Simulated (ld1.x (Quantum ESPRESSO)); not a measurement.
Ld1.x (Quantum ESPRESSO) 7.5 input:

```
 &input
   title='In', zed=49., rel=1, dft='PW91', iswitch=3,
   config='[Kr] 4d10 5s1.5 5p1.5'
 /
 &inputp
   pseudotype=3, lpaw=.true., tm=.true., lloc=-1, rcloc=2.00,
   nlcc=.false.,
   which_augfun='PSQ', rmatch_augfun_nc=.true.
 /
4
5S  1  0   1.50   0.00  1.80  1.95  0.0
5S  1  0   0.00  -0.15  1.80  1.95  0.0
5P  2  1   1.50   0.00  2.90  3.30  0.0
5P  2  1   0.00   0.80  2.90  3.30  0.0
 &test
   configts(1)='5s1.5 5p1.5'
 /
```

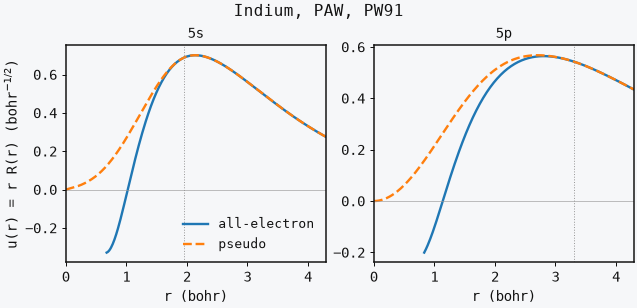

Partial waves u(r) = r R(r), all-electron (solid) and pseudo (dashed). Dotted lines mark the matching radii. The all-electron curves start outside the innermost oscillations, which aren't drawn.

Pseudo-waves: 5s has no node; 5p has no node.

- Cutoffs needed: 8 Ry and 18 Ry (the cutoffs, on a coarse ladder, from which the occupation-weighted sum of valence levels, in a spherical-Bessel basis at the reference potential, stays within 10 and 1 mRy of its value at 400 Ry)
- Ghost test: ghost state below the valence levels: s at -17.8 eV (spherical-Bessel basis up to 400 Ry, 20 bohr box)
- Configuration tests: test run stopped at test 2 of 7 (negative rho)
- Lowest eigenvalue of the overlap operator: 0.45 (p channel)
- Density cutoff estimated by the generator: 59 Ry

The calculation behind this took 2.7 s (wall time) on one thread (processor not recorded).
